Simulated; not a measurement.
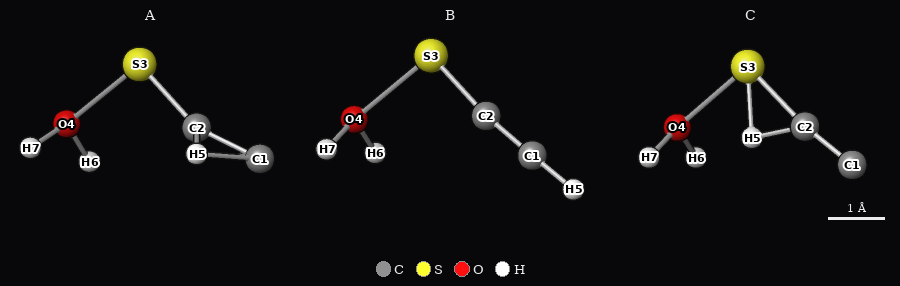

3 geometries from one relaxation of C2H3OS (charge +1), in shuffled order. The picture is a ball-and-stick view, seen at a tilt.

It is one of the separated reactants of a reaction.

These are results of an electronic-structure code, RKS PBE-D4/def2-SVP, not measurements. Set-up: force threshold 0.03 eV/Å; at most 250 steps.

**Put them in the order of the run, from the start to the converged end.**

C, A, B. They are steps 0, 10, 24, at +6.949 eV, +2.234 eV relative to the last. After 23 accepted moves (24 points after the start) the energy has fallen by 6.949 eV. The largest force component goes from 6.6 to 0.018 eV/Å. The line search rejected the trial step at point 17 of the run. H5 moves most after the best rigid fit: 2.73 Å. By element the largest moves are H 2.73 Å, O 0.53 Å, S 0.43 Å, C 0.43 Å. Among the contacts that change: S3–H5 1.308 → 3.959 Å, C2–H5 1.060 → 2.332 Å, C1–H5 2.092 → 1.089 Å, S3–O4 1.854 → 1.990 Å. New bonds form, among them: C1–H5 (2.09 → 1.09 Å). Bonds break, among them: C2–H5 (1.06 → 2.33 Å), S3–H5 (1.31 → 3.96 Å). Bond angles that change, for instance: H6–O4–H7 111.1° → 108.9°, S3–O4–H6 114.4° → 112.4°.

Cost: the run behind this (7 atoms in its input) needed 52 s of wall time on 2 threads of Intel Xeon Platinum 8175M. Command: `dft run in.yaml --threads 2 --pin off --events-out ev --progress --plain --max-ram 4352MiB`. The host was shared with other jobs. The program was a development build.
